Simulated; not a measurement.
BH₃OClF: several calculations on one system

### Relaxation

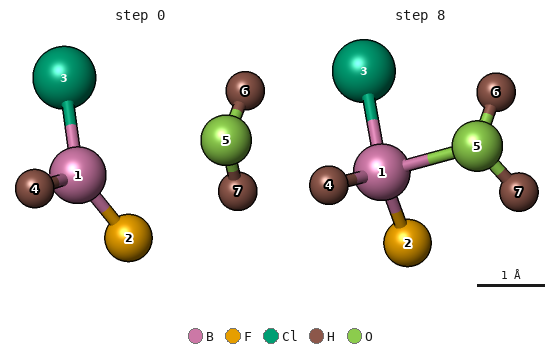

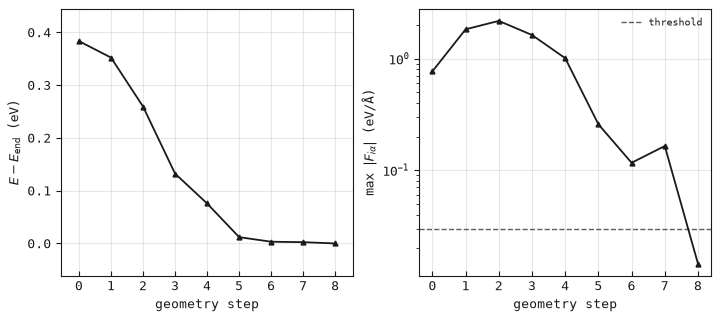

First and last geometry of a relaxation of BH$_{3}$OClF, with the history of the run. A ball-and-stick model, seen at a tilt.

The run was meant to prepare an end point of a later path (reaction) calculation, from a guessed geometry; whether the relaxed structure still is that end point isn't judged here.

These are results of an electronic-structure code, RKS PBE0/def2-SVP, not measurements. Settings: no spin polarisation; force threshold 0.03 eV/Å; at most 50 steps.

### Did the run converge, and what did it change?

It converged. The energy falls by 0.383 eV in 8 geometry steps. The largest force component goes from 0.77 to 0.015 eV/Å. The largest move after the best rigid fit is that of O5, 0.51 Å. Largest moves by element: O 0.51 Å, H 0.47 Å, B 0.41 Å, Cl 0.34 Å, F 0.09 Å. Near-neighbour distances that change, for instance: B1–O5 2.602 → 1.689 Å, B1–Cl3 1.755 → 1.838 Å, B1–F2 1.323 → 1.360 Å, O5–H7 0.983 → 0.971 Å. New bonds form, among them: B1–O5 (2.60 → 1.69 Å). Among the angles between lasting bonds that change: Cl3–B1–H4 121.1° → 115.4°, H6–O5–H7 103.0° → 107.0°, F2–B1–Cl3 117.6° → 113.9°.

```json
{"step": "0", "E − E(0), eV": "0.0000", "largest force component, eV/Å": "0.7702"}
{"step": "1", "E − E(0), eV": "-0.0312", "largest force component, eV/Å": "1.8321"}
{"step": "2", "E − E(0), eV": "-0.1239", "largest force component, eV/Å": "2.1791"}
{"step": "3", "E − E(0), eV": "-0.2511", "largest force component, eV/Å": "1.6283"}
{"step": "4", "E − E(0), eV": "-0.3077", "largest force component, eV/Å": "1.0091"}
{"step": "5", "E − E(0), eV": "-0.3715", "largest force component, eV/Å": "0.2580"}
{"step": "6", "E − E(0), eV": "-0.3802", "largest force component, eV/Å": "0.1166"}
{"step": "7", "E − E(0), eV": "-0.3810", "largest force component, eV/Å": "0.1648"}
{"step": "8", "E − E(0), eV": "-0.3835", "largest force component, eV/Å": "0.0145"}
```

### Relaxation

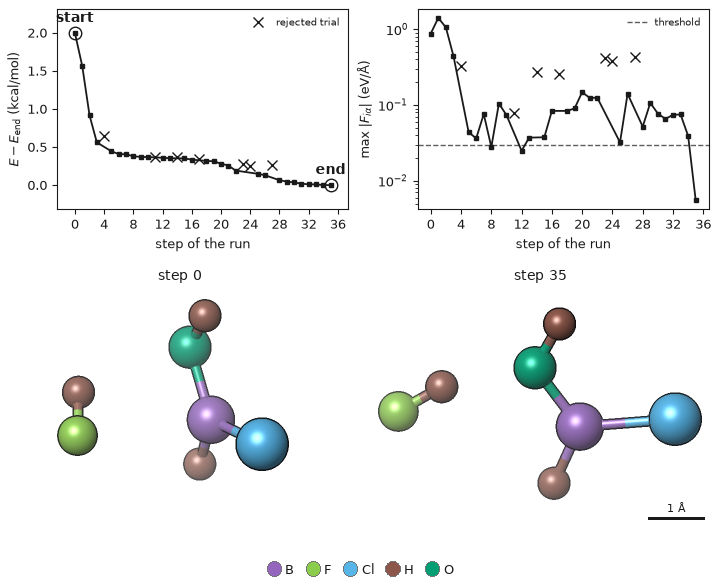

First and last geometry of a relaxation of BH₃OClF, with the history of the run. Style: ball-and-stick. Shown face on.

The run was meant to prepare an end point of a later path (reaction) calculation, from a guessed geometry; whether the relaxed structure still is that end point isn't judged here.

Theory: RKS PBE0/def2-SVP. Set-up: no spin polarisation; force threshold 0.03 eV/Å; at most 50 steps.

**Did the run converge, and what did it change?**

It converged. Over 28 accepted moves (35 points after the start) the energy falls by 2.00 kcal/mol. Largest force component: 0.88 eV/Å at the start, 0.0055 eV/Å at the end. The line search rejected the trial steps at points 4, 11, 14, 17, 23, 24, 27 of the run, counted from 0. The forces were under the threshold at step 8 (counted from 0), but the run went on from there. The atom that moves furthest after the best rigid fit is the Cl atom (1.37 Å). Largest moves by element: Cl 1.37 Å, F 1.17 Å, H 0.78 Å, O 0.78 Å, B 0.31 Å. Some distances before and after: B–O 1.378 → 1.351 Å, F–H 0.925 → 0.931 Å, B–Cl 1.762 → 1.757 Å. Bond angles that change, for instance: B–O–H 112.0° → 114.9°. The run took 100 s on 1 thread of Intel(R) Xeon(R) Platinum 8259CL CPU @ 2.50GHz (Skylake/Cascade Lake), on a shared host, peak memory 0.18 GiB.

Limits of the set-up: the start holds two separate molecules, 2.2 Å apart at their closest, whose relative position is a soft coordinate and is computed without a dispersion correction.

### Path

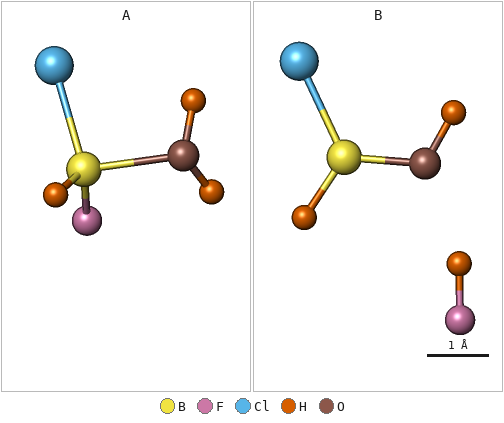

The two relaxed end points of a path for BH₃OClF. Style: ball-and-stick. Shown face on.

These are results of an electronic-structure code, RKS PBE0/def2-SVP, not measurements.

Run with 9 movable images; climbing image; force threshold 0.05 eV/Å; iteration limit 60.

Start:
```xyz
7

B     0.0234    0.0543    0.1532
F    -0.1213   -0.6937    1.2795
Cl    1.6199   -0.2145   -0.7177
H    -0.9408    0.1780   -0.5606
O     0.2945    1.5861    0.8122
H     1.2445    1.7327    0.6567
H     0.1769    1.4833    1.7705
```

End:
```xyz
7

B     0.4940    0.2960   -0.3731
F    -1.1238    0.4167    2.5112
Cl    1.5710    0.4056   -1.7575
H    -0.4460   -0.4462   -0.3834
O     0.7226    1.0568    0.7201
H     1.4967    1.6313    0.6605
H    -0.4173    0.7660    2.0160
```

Question: Predict the minimum-energy path and its barrier.

Answer: The energy climbs by 92.4 kJ/mol to image 3 and then falls by 53.4 kJ/mol, so the end point sits at +39.1 kJ/mol. Breaking: B1–F2 (1.36 → 1.65 at the top → 3.31 Å), O5–H7 (0.97 → 1.29 at the top → 1.75 Å). Forming: F2–H7 (2.25 → 1.10 at the top → 0.93 Å). The band converged in 17 iterations. The largest component of the band force went from 8.5 to 0.027 eV/Å. The climbing image converged on the top of the path. Its vibrational analysis gives one imaginary mode (899i cm⁻¹), as a transition state must have.

Energies of the converged images:

```csv
image,path (Å),E (kJ/mol)
0,0.00,0.0
1,0.34,7.4
2,0.68,46.5
3,1.02,92.4
4,1.47,61.1
5,1.92,43.8
6,2.37,40.8
7,2.82,40.5
8,3.27,40.0
9,3.72,39.4
10,4.16,39.1
```

The geometry at the top of the path:

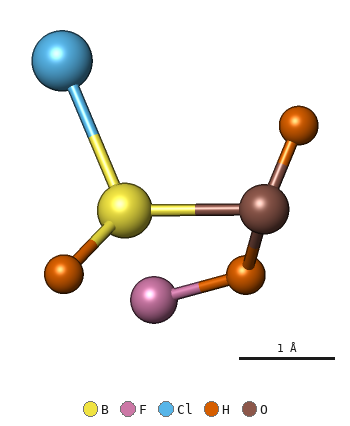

Cost: 6.6 min on 1 thread of Intel(R) Xeon(R) Platinum 8259CL CPU @ 2.50GHz (Skylake/Cascade Lake) (shared host), peak memory 0.19 GiB.
